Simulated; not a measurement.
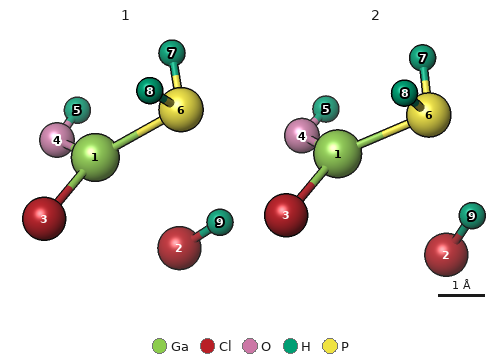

Two geometries of GaPH₄OCl₂, drawn at one scale. One is the start of a relaxation, the other its converged end. A ball-and-stick model, seen at a tilt.

Theory: RKS PBE0/def2-SVP. Set-up: no spin polarisation; force threshold 0.03 eV/Å; at most 50 steps.

Question: Which one is relaxed?

Answer: Structure 1 is the relaxed one. The run was meant to prepare an end point of a later path (reaction) calculation, from a guessed geometry; whether the relaxed structure still is that end point isn't judged here. The energy falls by 0.069 eV in 7 accepted moves (9 points after the start). The largest force component goes from 1 to 0.0079 eV/Å. The line search rejected the trial steps at points 3, 7 of the run, counted from 0. Cl2 moves most after the best rigid fit: 0.40 Å. Largest moves by element: Cl 0.40 Å, Ga 0.19 Å, H 0.16 Å, O 0.15 Å, P 0.15 Å. Near-neighbour distances that change, for instance: Ga1–Cl2 3.437 → 2.900 Å, Cl2–H9 1.335 → 1.294 Å, Ga1–P6 2.296 → 2.323 Å, Ga1–Cl3 2.140 → 2.152 Å. The run took 23 s on 4 threads of Intel(R) Xeon(R) Platinum 8488C (Sapphire Rapids) (shared host), peak memory 0.36 GiB.

Limits of the set-up: the start holds two separate molecules, 2.6 Å apart at their closest, whose relative position is a soft coordinate and is computed without a dispersion correction.
